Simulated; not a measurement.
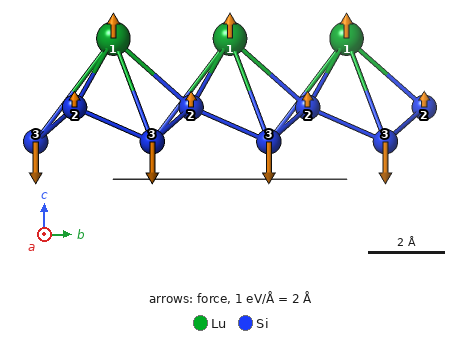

Starting geometry of a slab of composition LuSi2 with the computed forces as orange arrows. A ball-and-stick model of the 1 × 2 repeat of the cell, outlined in the plane, without the vacuum, seen along the a axis.

All numbers below come from DFT PBE+D3(BJ), scalar-relativistic, plane waves, PAW; settings changed.

Input
```yaml
crystal:
  lattice:
    - [3.5713602643, 0.0, 0.0]
    - [-1.7856801322, 3.0928887149, 0.0]
    - [0.0, 0.0, 30.0]
  atoms:
    - { symbol: Lu, position: [0.0, 0.0, 0.5728656754] }
    - { symbol: Si, position: [0.3333333333, 0.6666666667, 0.5120309329] }
    - { symbol: Si, position: [0.6666666667, 0.3333333333, 0.4817700585] }
  periodic: [true, true, false]
basis:
  ecutwfc: "58.8 Ry"
  xc_grid: 4
kpoints:
  mp_grid: { grid: [15, 15, 1] }
hamiltonian:
  xc: pbe
  dispersion: d3bj
scf:
  occupations: { method: gaussian, width: 0.1 }
  lower_state_search: standard
output:
  forces: true
  eigenvalues: true
  stress: true
relax:
  adjacent_minimum: "off"
  f_tol: 0.01
  max_steps: 40
```

Command:
```bash
dft run input.yaml --threads 2 --pin off --max-ram 5632MiB --backend cpu --events-out ev --progress --plain --runs-dir out
```

Is this structure relaxed? If not, where do the atoms go?

Answer. It isn't relaxed: the largest force vector, on Si3, is 0.57 eV/Å. The atoms end up moving mostly along the starting forces (cosine between the two patterns 0.98). After 3 accepted moves (4 points after the start) the energy has fallen by 33.4 meV per cell of the calculation. The largest force component goes from 0.57 to 0.0044 eV/Å. 1 step only repeated the SCF at the same geometry. The atom that moves furthest relative to the layer's centre is Si3 (0.075 Å along the normal (−c)). By element the largest moves are Si 0.075 Å, Lu 0.058 Å. The cell doesn't change. Among the contacts that change: Lu1–Si3 3.423 → 3.530 Å, Si2–Si3 2.253 → 2.291 Å, Lu1–Si2 2.754 → 2.781 Å. Bond angles that change, for instance: Lu1–Si3–Si2 103.3° → 99.9°, Si3–Si2–Si3 104.9° → 102.4°, Lu1–Si3–Lu1 62.9° → 60.8°. The run took 2.1 min on 2 threads of Arm Neoverse V2, on a shared host, peak memory 1.8 GiB.
